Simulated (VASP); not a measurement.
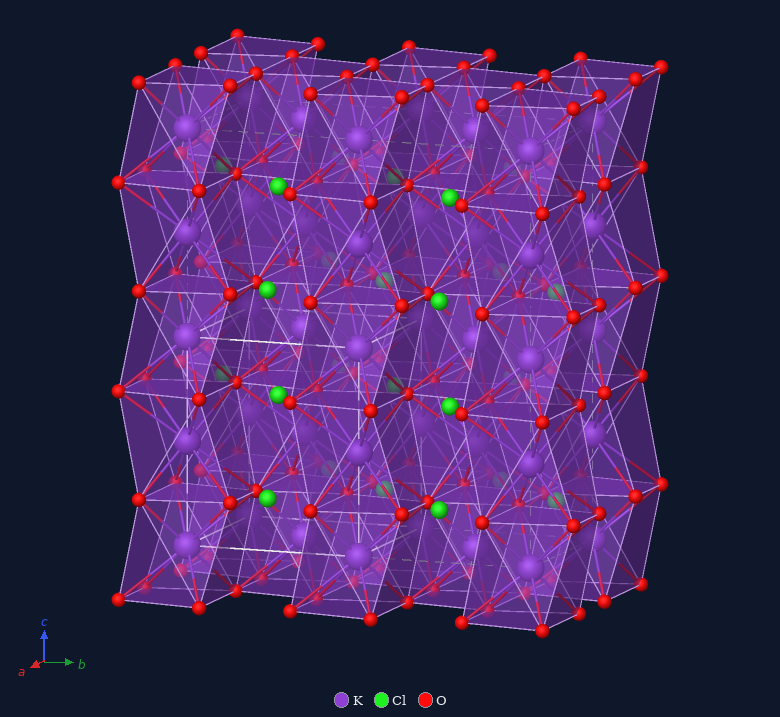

Polyhedra are drawn about K (bonds: K–O below 3.4 Å); other atoms are plain spheres.

KClO2 (space group Cmcm, No. 63). Coordinates: an entry of the Crystallography Open Database, as set up for an electronic-structure calculation.

Question: What figure surrounds each K atom, and what does it share with the other drawn polyhedra?

Answer: K: KO8 cube, sharing faces with two neighbours, edges with four neighbours and corners with eight neighbours.

Question: How do these polyhedra hang together as a whole?

Answer: They form a three-dimensional framework of corner-, edge- and face-sharing cubes.

Run time: the PBE single point behind this (8 atoms in its input) took 3 min of wall time on one MPI rank of Intel Xeon Platinum 8259CL (Skylake/Cascade Lake). The host was shared with other jobs, which can slow a run.
